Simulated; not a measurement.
# 1T-BiSCl monolayer in a perpendicular field, part 2 of 3

Aim: how the 1T-BiSCl monolayer screens a field along its normal, and what the field does to its bands. A positive field points along +c.

Plane-wave DFT, PBEsol-D3(BJ), built-in PAW (the session's first sound run).

So far. Step 2 (Relaxation): The lattice constant a goes from 4.080 to 3.951 Å.

### 3. Atoms held, field 0

A sawtooth potential applies the field, turning back in the middle of the vacuum. With the dipole correction the typed value is the field outside the slab. The induced dipole is small, so the SCF threshold is tight.

The cell differs from the one that the last finished run ended in (c 36.609 → 21.218 Å).

Input file input.yaml:

```yaml
crystal:
  lattice:
    - [3.951384507, 0.0, 0.0]
    - [-1.9756922535, 3.4219993631, 0.0]
    - [0.0, 0.0, 21.2178299993]
  atoms:
    - { symbol: Cl, position: [0.6666666667, 0.3333333333, 0.4241715576] }
    - { symbol: Bi, position: [0.0, 0.0, 0.5074037964] }
    - { symbol: S, position: [0.3333333333, 0.6666666667, 0.5758284424] }
kpoints:
  mp_grid: { grid: [12, 12, 1] }
  band_path:
    path: [[0, 0, 0], [0.5, 0, 0], [0.33333333, 0.33333333, 0], [0, 0, 0]]
    npoints: 16
hamiltonian:
  xc: pbesol
  dispersion: d3bj
scf:
  occupations: { method: fermi_dirac, width: 0.05 }
  convergence: { dr2_threshold: 1.0e-10 }
efield:
  axis: 3
  dipole_correction: true
  ramp_position: 0.97
  ramp_width: 0.06
  amplitude: 0
output:
  dos: { projected: true, e_range: [-6, 5] }
  bader: true
  write_potential: true
  write_density: true
  volumetric_format: npy
  elf: true
```

Started as:

```console
dft run input.yaml --threads 2 --pin off --max-ram 3072MiB --backend cpu --events-out ev --progress --plain --runs-dir out
```

Numbers of over 12 decimals in the logs are rounded to 6 here.

What it wrote:

```text
[...]
Crystal: 3 atoms, lattice volume = 286.900 Å³
Basis set: ecut = 420 eV, 5687 PW (Γ)
Bands: 18, of which v1, the nominal top of the filled ones, is band 14 counted from 1 (13 counted from 0)
Symmetry: 6 space group operations
[...]
k-points: 19 of 144 (time reversal used)
[...]
SCF iter   1: F=—  HF=-14190.099438 eV  |F-HF|=—  |Δ(HF+E_count)|=         —  Δρ=2.40e-3  dr2=3.97e-2  ethr=1.77e-3  p=0.044 e·Å  D=2.80e-2 V/Å  ΔV_dip=-0.59 eV  dr2_dipole=3.05e-3  V_vac-E_F(+/−)=5.49/6.08 eV  ⟨swp⟩=9.2  Hψ=2234  notcnv=0
efield: sawtooth ramp at fractional position 0.9700 (set: `efield.ramp_position`, or a place that a band, a saddle search or an elastic batch's reference lends), width 0.0600; the density the first Hamiltonian is built on has a dipole p = 0.044 e·Å; the dipole correction subtracts the counter field D = 2.80e-2 V/Å, which shifts the + side's vacuum level by -0.59 eV against the − side's; the planar-averaged density in the ramp window peaks in size at 6.4e-6 e/Å³
[...]
SCF iter   2: F=—  HF=-14190.092392 eV  |F-HF|=—  |Δ(HF+E_count)|=   7.05e-3  Δρ=1.14e-3  dr2=1.12e-2  ethr=1.42e-4  p=0.016 e·Å  D=1.00e-2 V/Å  ΔV_dip=-0.21 eV  dr2_dipole=1.57e-3  V_vac-E_F(+/−)=5.64/5.85 eV  ⟨swp⟩=2.8  Hψ=702  notcnv=0
[...]
SCF iter  10: F=-14190.091633 eV  HF=-14190.091633 eV  |F-HF|=7.28e-12  |Δ(HF+E_count)|=  1.07e-10  Δρ=4.54e-8  dr2=8.29e-12  ethr=1.00e-12  p=0.017 e·Å  D=1.10e-2 V/Å  ΔV_dip=-0.23 eV  dr2_dipole=6.12e-13  V_vac-E_F(+/−)=5.66/5.89 eV  ⟨swp⟩=4.3  Hψ=955  notcnv=0
SCF 1 converged in 10 iterations: F = -14190.091633 eV  dr2 = 8.29e-12
[...]
NSCF: frozen V_eff on 49 k-points
efield: sawtooth ramp at fractional position 0.9700 (kept from the solve that this one continues, or follows in the run), width 0.0600; the density the first Hamiltonian is built on has a dipole p = 0.017 e·Å; the dipole correction subtracts the counter field D = 1.10e-2 V/Å, which shifts the + side's vacuum level by -0.23 eV against the − side's; the planar-averaged density in the ramp window peaks in size at 1.9e-6 e/Å³
[...]
SCF converged after 10 iterations
Free energy (F): -14190.091633 eV
[...]
Internal energy: -14190.091633 eV  (E = F + TS)
E sigma→0 (E₀):  -14190.091633 eV
Fermi energy:    -2.324311 eV
Dipole field:    D = 0.010966 V/Å  (p = 0.017387 e·Å, saw-weighted, corrected)
Work function:   Φ+ = 5.6565 eV   Φ− = 5.8892 eV
Levels:          The Fermi level and band energies are counted from a zero that moves with the ramp; work functions are not
[...]
--- Band table (eV; the first three rows and the last of 19) ---
  k-point 0: bands = [... 10 lower, -5.1730, -4.2560, -4.2560, -3.6509, -1.4796, 0.0851, 0.0851, 2.9430]
  k-point 1: bands = [... 10 lower, -5.2189, -4.5731, -4.2943, -3.4455, -1.1733, -0.0005, 0.1966, 3.0490]
  k-point 2: bands = [... 10 lower, -5.4526, -4.7913, -4.3843, -3.3318, -0.7490, 0.1499, 0.4618, 3.2550]
  k-point 18: bands = [... 10 lower, -6.7543, -5.0387, -4.6660, -3.6454, 0.4165, 0.9177, 1.4989, 4.6527]
--- Bader charges: 3 sites ---
  site symbol  charge [e]  shift [e]
     0     Cl     -0.5869     0.0000
     1     Bi      1.3475     0.0003
     2      S     -0.7607     0.0003
  estimated error of the sums over rays = 2.7e-4 e
```

It took 17 s on 2 threads of Arm Neoverse V2, shared host; peak memory 0.49 GiB; 33 s of CPU time.

Numbers from this step:

* dipole along the normal: 0.01739 e·Å
* gap along the path: 1.820 eV
* smallest direct gap along the path: 2.171 eV
* step between the vacuum levels: -0.2327 eV
* ionisation energy, upper face: 6.632 eV
* electron affinity, upper face: 4.812 eV
* ionisation energy, lower face: 6.865 eV
* gap, the smaller of path and mesh: 1.820 eV

Running mean over a fixed 2.5 Å (it still follows the layers) of the planar mean; the ramp of the sawtooth is left out. The electron's electrostatic potential energy less the Fermi level by z:

| z (Å) | electron's electrostatic potential energy less the Fermi level (eV) |
| --- | --- |
| 4 | 5.89 |
| 6 | 5.88 |
| 8 | 2.51 |
| 10 | -6.89 |
| 12 | -4.88 |
| 14 | 4.82 |
| 16 | 5.65 |
| 18 | 5.66 |

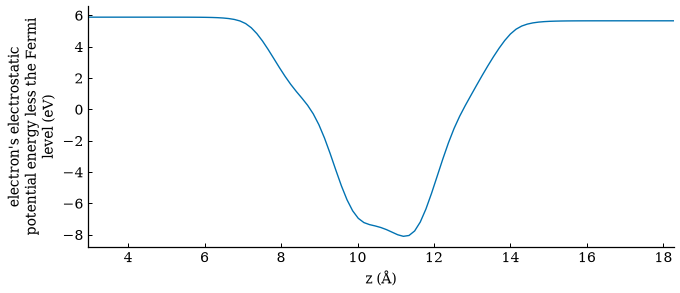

Electron's electrostatic potential energy less the Fermi level against z.

The density of states has structure finer than the step of the table below, so its rows give means over 0.5 eV, whole bins alone (the curve runs from -6 to 2.82 eV). Peaks (eV: height): -5.04: 6.82, -3.79: 6.45, -2.72: 10.6, -2.47: 12.8, -2.31: 26.2, -1.01: 8.99, 2.74: 4.92.

The density of states by energy, zero at the Fermi level of the run, which the smearing sets inside the gap; means over each step:

```
energy (eV)  density of states (states/eV a cell)
       -5.5                                 0.159
       -5.0                                  2.31
       -4.5                                  2.19
       -4.0                                  3.53
       -3.5                                  2.56
       -3.0                                  1.46
       -2.5                                  6.57
       -2.0                                  1.13
       -1.5                                  2.18
       -1.0                                  1.79
       -0.5                                     0
        0.0                                     0
        0.5                                     0
        1.0                                 0.128
        1.5                                 0.510
        2.0                                  1.91
        2.5                                  2.61
```

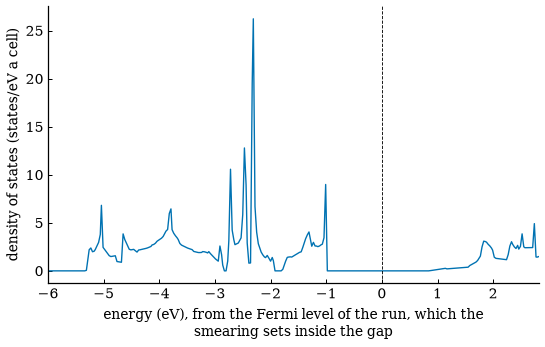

Density of states against energy.

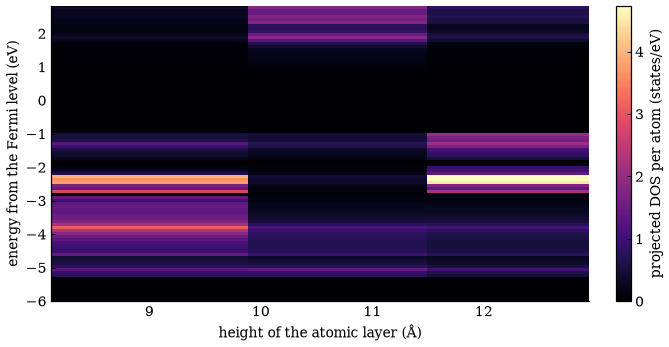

Projected DOS per atom over height of the atomic layer and energy from the Fermi level. Layers: Cl Bi S from below.

Electronic bands along the path, in eV, zero at the Fermi level of the run, which the smearing sets inside the gap:

| point | band 11 | band 12 | band 13 | band 14 | band 15 | band 16 | band 17 | band 18 |
| --- | --- | --- | --- | --- | --- | --- | --- | --- |
| Γ | -2.85 | -1.93 | -1.93 | -1.33 | 0.84 | 2.41 | 2.41 | 5.27 |
| M | -3.84 | -2.43 | -2.33 | -1.79 | 1.80 | 3.37 | 3.53 | 5.23 |
| K | -4.43 | -2.71 | -2.34 | -1.32 | 2.74 | 3.24 | 3.82 | 6.98 |
| Γ | -2.85 | -1.93 | -1.93 | -1.33 | 0.84 | 2.41 | 2.41 | 5.27 |

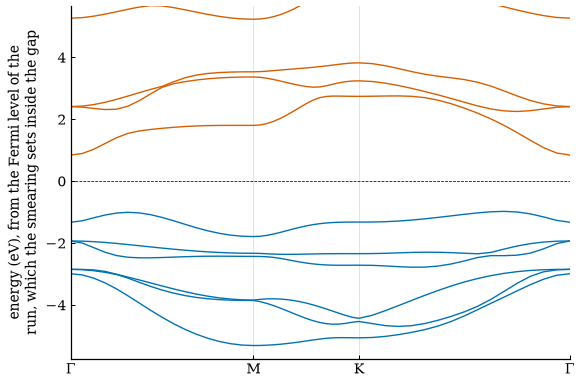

Electronic bands along the path; lines of filled and empty bands in two colours.

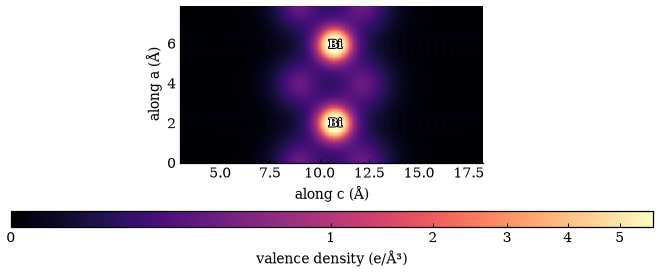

Valence density in the ca plane at fractional y = 0.000, with atoms of Bi within 0.2 Å of it. It is the smooth field of the valence electrons, not physical close to the nuclei. The map starts off the cell's origin, so that atoms lie inside it. The colour scale is stretched toward low values. The far vacuum is left out of the map.

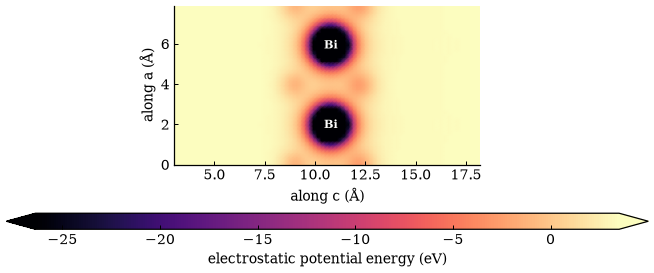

Electrostatic potential energy in the ca plane at fractional y = 0.000, with atoms of Bi within 0.2 Å of it. With pseudopotentials it is smooth inside the atoms' cores, unlike the true potential. The map starts off the cell's origin, so that atoms lie inside it. The far vacuum is left out of the map.

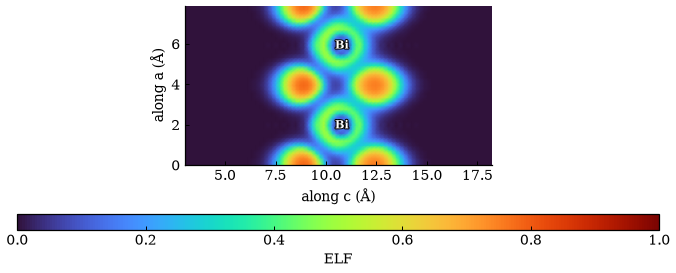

ELF in the ca plane at fractional y = 0.000, with atoms of Bi within 0.2 Å of it. It is the smooth field of the valence electrons, not physical close to the nuclei. The map starts off the cell's origin, so that atoms lie inside it. The far vacuum is left out of the map.

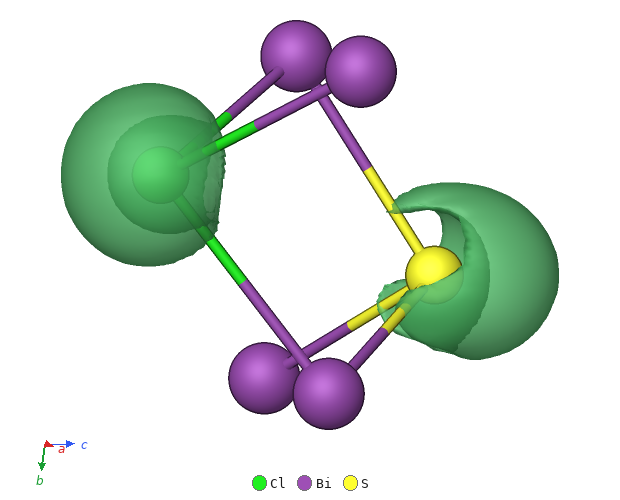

Surface of ELF = 0.85.

The gap is 1.82 eV, with the valence edge 6.63 eV and the conduction edge 4.81 eV under the upper vacuum level. Spin-orbit coupling, left out in this run, matters for the bands of elements this heavy.

### 4. Atoms held, field 0.05 V/Å

input.yaml, as its differences from that of step 3:

```diff
@@ -25,6 +25,4 @@
   ramp_width: 0.06
-  amplitude: 0
+  amplitude: 0.05
 output:
-  dos: { projected: true, e_range: [-6, 5] }
-  bader: true
   write_potential: true
@@ -32,2 +30 @@
   volumetric_format: npy
-  elf: true
```

What it wrote:

```text
[...]
Crystal: 3 atoms, lattice volume = 286.900 Å³
Basis set: ecut = 420 eV, 5687 PW (Γ)
Bands: 18, of which v1, the nominal top of the filled ones, is band 14 counted from 1 (13 counted from 0)
Symmetry: 6 space group operations
[...]
k-points: 19 of 144 (time reversal used)
[...]
--- Band table (eV; the first three rows and the last of 19) ---
  k-point 0: bands = [... 10 lower, -5.1757, -4.2480, -4.2480, -3.6386, -1.4759, 0.0910, 0.0910, 3.0016]
  k-point 1: bands = [... 10 lower, -5.2209, -4.5648, -4.2869, -3.4356, -1.1691, 0.0054, 0.2024, 3.1321]
  k-point 2: bands = [... 10 lower, -5.4534, -4.7852, -4.3783, -3.3239, -0.7439, 0.1559, 0.4677, 3.3389]
  k-point 18: bands = [... 10 lower, -6.7531, -5.0388, -4.6594, -3.6414, 0.4231, 0.9239, 1.5045, 4.6704]
[key lines of the parts left out:]
SCF converged after 12 iterations
Free energy (F): -14190.092942 eV
Fermi energy:    -2.318629 eV
Dipole field:    D = 0.022068 V/Å  (p = 0.034990 e·Å, saw-weighted, corrected)
```

Elapsed: 9.7 s, on 2 threads; peak memory 0.48 GiB; 19 s of CPU time.

The dipole is 0.0350 e·Å, 0.0176 e·Å from its value without field, and the gap 1.816 eV.

### 5. Atoms held, field -0.05 V/Å

input.yaml, as its differences from that of step 4:

```diff
@@ -25,3 +25,3 @@
   ramp_width: 0.06
-  amplitude: 0.05
+  amplitude: -0.05
 output:
```

What it wrote:

```text
[...]
Crystal: 3 atoms, lattice volume = 286.900 Å³
Basis set: ecut = 420 eV, 5687 PW (Γ)
Bands: 18, of which v1, the nominal top of the filled ones, is band 14 counted from 1 (13 counted from 0)
Symmetry: 6 space group operations
[...]
k-points: 19 of 144 (time reversal used)
[...]
--- Band table (eV; the first three rows and the last of 19) ---
  k-point 0: bands = [... 10 lower, -5.1705, -4.2641, -4.2641, -3.6633, -1.4835, 0.0791, 0.0791, 2.8170]
  k-point 1: bands = [... 10 lower, -5.2170, -4.5816, -4.3018, -3.4556, -1.1777, -0.0065, 0.1906, 2.9161]
  k-point 2: bands = [... 10 lower, -5.4520, -4.7975, -4.3905, -3.3399, -0.7542, 0.1437, 0.4558, 3.1383]
  k-point 18: bands = [... 10 lower, -6.7558, -5.0387, -4.6727, -3.6495, 0.4097, 0.9113, 1.4932, 4.6335]
[key lines of the parts left out:]
SCF converged after 12 iterations
Free energy (F): -14190.091204 eV
Fermi energy:    -2.330153 eV
Dipole field:    D = -0.000141 V/Å  (p = -0.000223 e·Å, saw-weighted, corrected)
```

Wall time 9.5 s (2 threads); peak memory 0.47 GiB; 19 s of CPU time.

The dipole is -2.2e-4 e·Å, -0.0176 e·Å from its value without field, and the gap 1.824 eV.

### 6. Atoms held, field 0.1 V/Å

input.yaml, as its differences from that of step 5:

```diff
@@ -25,3 +25,3 @@
   ramp_width: 0.06
-  amplitude: -0.05
+  amplitude: 0.1
 output:
```

What it wrote:

```text
[...]
Crystal: 3 atoms, lattice volume = 286.900 Å³
Basis set: ecut = 420 eV, 5687 PW (Γ)
Bands: 18, of which v1, the nominal top of the filled ones, is band 14 counted from 1 (13 counted from 0)
Symmetry: 6 space group operations
[...]
k-points: 19 of 144 (time reversal used)
[...]
--- Band table (eV; the first three rows and the last of 19) ---
  k-point 0: bands = [... 10 lower, -5.1787, -4.2401, -4.2401, -3.6265, -1.4724, 0.0966, 0.0966, 2.9017]
  k-point 1: bands = [... 10 lower, -5.2232, -4.5566, -4.2796, -3.4258, -1.1650, 0.0111, 0.2081, 3.0100]
  k-point 2: bands = [... 10 lower, -5.4545, -4.7792, -4.3724, -3.3161, -0.7391, 0.1616, 0.4733, 3.2571]
  k-point 18: bands = [... 10 lower, -6.7521, -5.0391, -4.6529, -3.6376, 0.4294, 0.9299, 1.5099, 4.6867]
[key lines of the parts left out:]
SCF converged after 12 iterations
Free energy (F): -14190.095132 eV
Fermi energy:    -2.313110 eV
Dipole field:    D = 0.033169 V/Å  (p = 0.052589 e·Å, saw-weighted, corrected)
```

Elapsed: 9.5 s, on 2 threads; peak memory 0.47 GiB; 19 s of CPU time.

The dipole is 0.0526 e·Å, 0.0352 e·Å from its value without field, and the gap 1.812 eV.

### 7. Atoms held, field 0.2 V/Å

input.yaml, as its differences from that of step 6:

```diff
@@ -25,3 +25,3 @@
   ramp_width: 0.06
-  amplitude: 0.1
+  amplitude: 0.2
 output:
```

What it wrote:

```text
[...]
Crystal: 3 atoms, lattice volume = 286.900 Å³
Basis set: ecut = 420 eV, 5687 PW (Γ)
Bands: 18, of which v1, the nominal top of the filled ones, is band 14 counted from 1 (13 counted from 0)
Symmetry: 6 space group operations
[...]
k-points: 19 of 144 (time reversal used)
[...]
--- Band table (eV; the first three rows and the last of 19) ---
  k-point 0: bands = [... 10 lower, -5.1852, -4.2249, -4.2249, -3.6028, -1.4659, 0.1075, 0.1075, 2.5938]
  k-point 1: bands = [... 10 lower, -5.2284, -4.5407, -4.2656, -3.4068, -1.1575, 0.0217, 0.2189, 2.6916]
  k-point 2: bands = [... 10 lower, -5.4574, -4.7677, -4.3609, -3.3010, -0.7301, 0.1723, 0.4842, 2.9504]
  k-point 18: bands = [... 10 lower, -6.7506, -5.0403, -4.6404, -3.6305, 0.4416, 0.9412, 1.5202, 4.7146]
[key lines of the parts left out:]
SCF converged after 12 iterations
Free energy (F): -14190.102150 eV
Fermi energy:    -2.302562 eV
Dipole field:    D = 0.055355 V/Å  (p = 0.087767 e·Å, saw-weighted, corrected)
```

Elapsed: 9.6 s, on 2 threads; peak memory 0.47 GiB; 19 s of CPU time.

The dipole is 0.0878 e·Å, 0.0704 e·Å from its value without field, and the gap 1.804 eV.

### 8. Atoms held, field 0.3 V/Å

input.yaml, as its differences from that of step 7:

```diff
@@ -25,4 +25,6 @@
   ramp_width: 0.06
-  amplitude: 0.2
+  amplitude: 0.3
 output:
+  dos: { projected: true, e_range: [-6, 5] }
+  bader: true
   write_potential: true
@@ -30 +32,2 @@
   volumetric_format: npy
+  elf: true
```

What it wrote:

```text
[...]
Crystal: 3 atoms, lattice volume = 286.900 Å³
Basis set: ecut = 420 eV, 5687 PW (Γ)
Bands: 18, of which v1, the nominal top of the filled ones, is band 14 counted from 1 (13 counted from 0)
Symmetry: 6 space group operations
[...]
k-points: 19 of 144 (time reversal used)
[...]
k-point 2: bands = [... 10 lower, -5.4611, -4.7569, -4.3501, -3.2865, -0.7218, 0.1820, 0.4943, 2.5737]
  k-point 18: bands = [... 10 lower, -6.7500, -5.0420, -4.6285, -3.6240, 0.4530, 0.9517, 1.5298, 4.7357]
--- Bader charges: 3 sites ---
  site symbol  charge [e]  shift [e]
     0     Cl     -0.6008     0.0000
     1     Bi      1.3419     0.0003
     2      S     -0.7411     0.0003
  estimated error of the sums over rays = 2.8e-4 e
[key lines of the parts left out:]
SCF converged after 12 iterations
Free energy (F): -14190.112685 eV
Fermi energy:    -2.292672 eV
Dipole field:    D = 0.077534 V/Å  (p = 0.122930 e·Å, saw-weighted, corrected)
```

Run time: 17 s. Hardware: 2 threads; peak memory 0.47 GiB.

The dipole is 0.123 e·Å, 0.106 e·Å from its value without field, and the gap 1.796 eV.

### 9. Response, atoms held

This step: plane-wave DFT, PBEsol-D3(BJ), built-in PAW; response to a field along the normal, atoms held.

The dipoles give the slope, and the difference of two potentials shows where the field is screened.

Numbers from this step:

* equivalent conductor thickness p/(ε₀AE): 4.712 Å
* distance between the outer atoms: 3.218 Å

The dipole of the cell by applied field:

```
applied field (V/Å)  dipole of the cell (e·Å)
             -0.050                   -2.2e-4
              0.000                    0.0174
              0.050                    0.0350
              0.100                    0.0526
              0.200                    0.0878
              0.300                     0.123
```

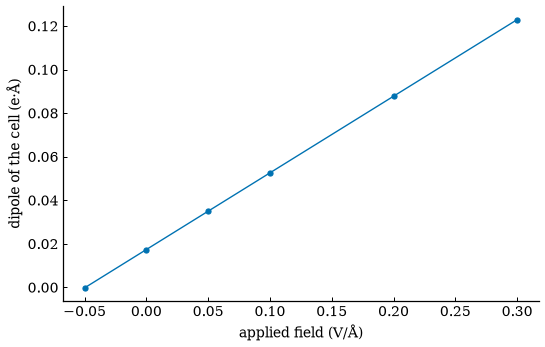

Dipole of the cell, plotted against applied field.

Local field over the applied field, running mean. From the potentials at -0.05 and 0.05 V/Å; running mean over 2.5 Å. Table of local field over applied field by z:

```
z (Å)  local field over applied field
    5                           0.999
    6                           0.987
    7                           0.886
    8                           0.598
    9                           0.282
   10                           0.111
   11                          0.0673
   12                           0.150
   13                           0.456
   14                           0.792
   15                           0.965
   16                           0.996
   17                           1.000
```

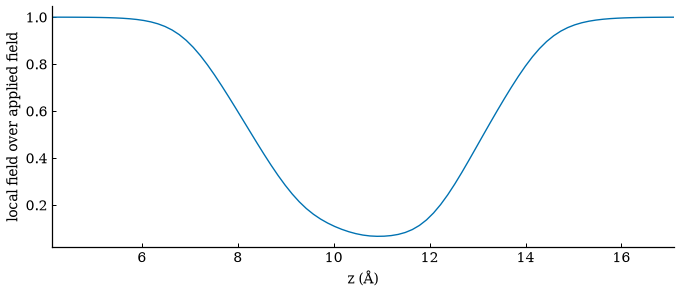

Local field over applied field, plotted against z.

Electrons, planar mean, per unit field. Table of induced electron density by z:

```csv
z (Å),induced electron density (e/Å³ per V/Å)
5,3.6e-6
6,5.1e-5
7,5.7e-4
8,0.00322
9,0.00103
10,-2.0e-5
11,8.1e-4
12,-0.00101
13,-0.00336
14,-0.00125
15,-1.6e-4
16,-1.5e-5
17,-1.3e-6
```

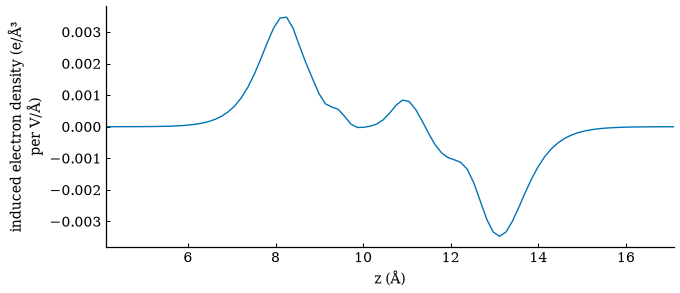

Induced electron density, plotted against z.

The smaller of the gaps on the path and on the k-mesh, counted as 0 under 0.03 eV. Gap against applied field:

```
applied field (V/Å)  gap (eV)
             -0.050      1.82
              0.000      1.82
              0.050      1.82
              0.100      1.81
              0.200      1.80
              0.300      1.80
```

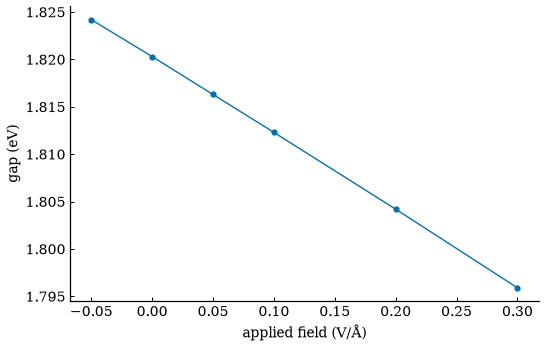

Gap against applied field.

By hand: between -0.05 and 0.05 V/Å the dipole changes by 0.03521 e·Å, a slope of 0.3521 e·Å²/V. A perfect conductor of thickness t has p = ε₀AEt, so t = 180.95 × 0.3521 / 13.522 = 4.71 Å (e/ε₀ = 180.95 V·Å, A in Å²).

The induced dipole is that of a conductor 4.71 Å thick.

(Continued in part 3 of 3.)

[Logs are printed without paths, hosts, clocks, repeated set-up lines and the standing remarks that a program may print on its own settings, such as how far it seeks lower states.]

[Hosts, paths, dates, database ids (printed as entryN), source tags and the programs' standing remarks are cut or masked in the printed files.]

[Maps of the electrostatic potential energy from the program leave out the sawtooth potential of an applied field or a dipole correction, so their vacuum need not be flat; planar profiles and work functions include it.]
